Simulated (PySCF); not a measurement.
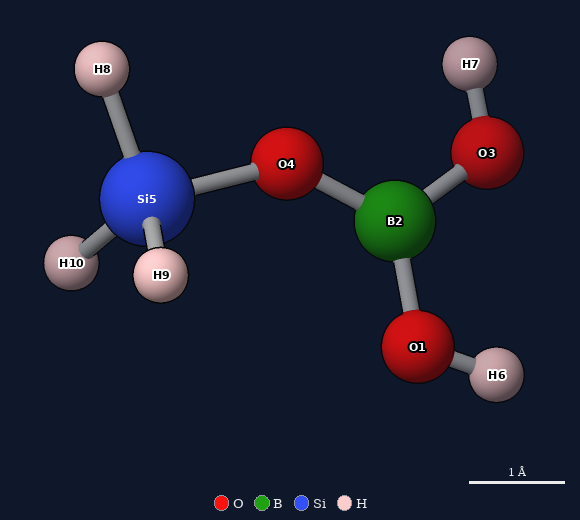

BSiH₅O₃, before the relaxation. The picture is a ball-and-stick view, seen at a tilt.

The start comes from GFN2-xTB. Its atoms were then displaced at random by about 0.01 Å.

Level of theory: PBE0-D3(BJ)/def2-SVP geometry optimisation, gas phase (PySCF 2.14.0, density-fitted response routines).

```xyz
10

O     0.4087   -1.7843    0.3604
B     0.8818   -0.5086    0.2298
O     2.2090   -0.3131    0.3625
O     0.1030    0.5355   -0.0228
Si   -1.4907    0.8657   -0.3222
H     1.0510   -2.4153    0.5397
H     2.5246    0.5944    0.2734
H    -1.4644    2.3286   -0.1320
H    -2.3729    0.1992    0.6552
H    -1.7997    0.4771   -1.6775
```

Where does the relaxation end?

After 12 geometry steps the energy has fallen by 0.236 eV. The atom that moves furthest after the best rigid fit is H8 (0.35 Å). By element the largest moves are H 0.35 Å, O 0.27 Å, B 0.08 Å, Si 0.07 Å. Near-neighbour distances that change, for instance: Si5–H10 1.443 → 1.491 Å, O1–H6 0.918 → 0.962 Å, B2–O4 1.327 → 1.366 Å, O4–Si5 1.655 → 1.674 Å. Among the angles between lasting bonds that change: B2–O4–Si5 139.2° → 129.0°, O4–Si5–H8 99.0° → 106.3°, B2–O3–H7 116.7° → 111.2°.

History of the run:

| step | E − E(0), eV |
| --- | --- |
| 0 | 0.0000 |
| 1 | -0.2122 |
| 2 | -0.2249 |
| 3 | -0.2283 |
| 4 | -0.2317 |
| 5 | -0.2342 |
| 6 | -0.2357 |
| 7 | -0.2359 |
| 8 | -0.2360 |
| 9 | -0.2358 |
| 10 | -0.2357 |
| 11 | -0.2358 |
| 12 | -0.2358 |

Final geometry:

```xyz
10

O     0.3097   -1.6624    0.1413
B     0.9341   -0.4537    0.2082
O     2.2697   -0.3879    0.4730
O     0.2099    0.6877    0.0084
Si   -1.4306    0.8577   -0.2790
H     0.9149   -2.3915    0.3065
H     2.5744    0.5244    0.4988
H    -1.6845    2.3205   -0.3998
H    -2.2258    0.3069    0.8567
H    -1.8213    0.1773   -1.5474
```

The end point in the same view:

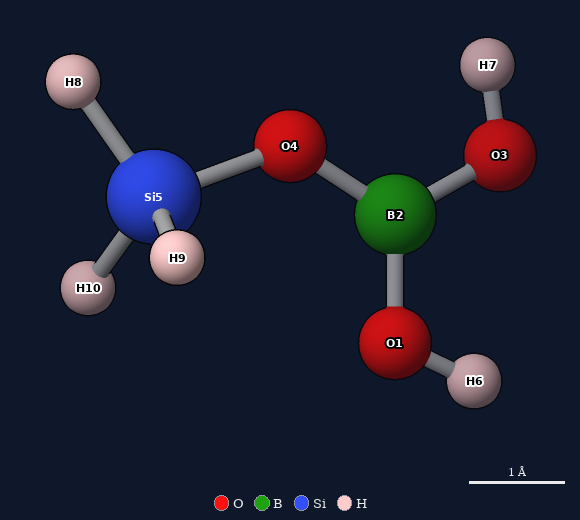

Timing: the PBE0-D3(BJ)/def2-SVP geometry optimisation behind this (10 atoms in its input) took 45 s on one thread of Arm Neoverse V1, with a peak memory of 0.4 GiB. The host was shared, so the time is rough.
